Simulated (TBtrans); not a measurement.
# Conductance against thickness: layers of TiN(001) between W(100) leads

Runs of layers of TiN(001) between W(100) leads, by PBE in SIESTA and TBtrans, DZP basis; each point is a run of its own. Spin–orbit coupling is left out. Both spins are treated alike.

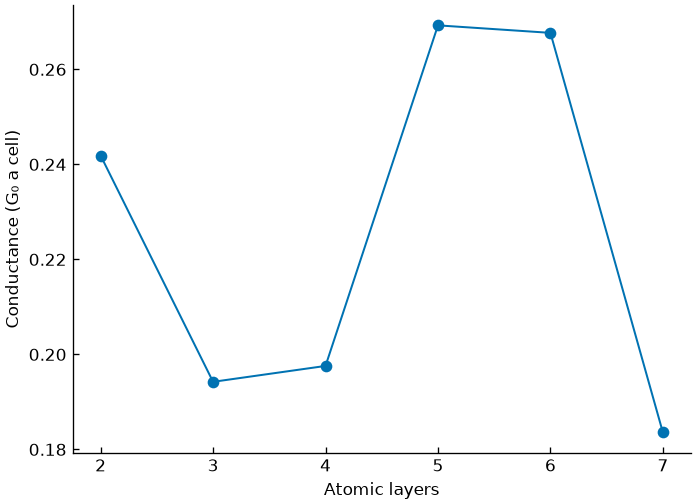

With two layers the conductance is 0.242 G₀ a cell, with seven it is 0.184.

| Atomic layers | Conductance (G₀ a cell) |
| --- | --- |
| 2 | 0.242 |
| 3 | 0.194 |
| 4 | 0.198 |
| 5 | 0.269 |
| 6 | 0.268 |
| 7 | 0.184 |

Values given without a source come from calculations.

Measured cost of this study's runs, whether or not they are used above (TBtrans, transmission, PBE, k-mesh 8×8×2, basis DZP, transverse mesh 16×16), all on 4 MPI ranks of Arm Neoverse V1, shared host:

| formula | atoms | wall time |
| --- | --- | --- |
| TiW6N | 16 | 82 s |
| Ti3W13N3 | 19 | 86 s |
| TiW3N | 20 | 87 s |
| Ti5W13N5 | 23 | 94 s |
| TiW2N | 24 | 96 s |
| Ti7W13N7 | 27 | 1.7 min |

Each time is that of one step. Some steps read the files of earlier runs, which need not all be listed here.
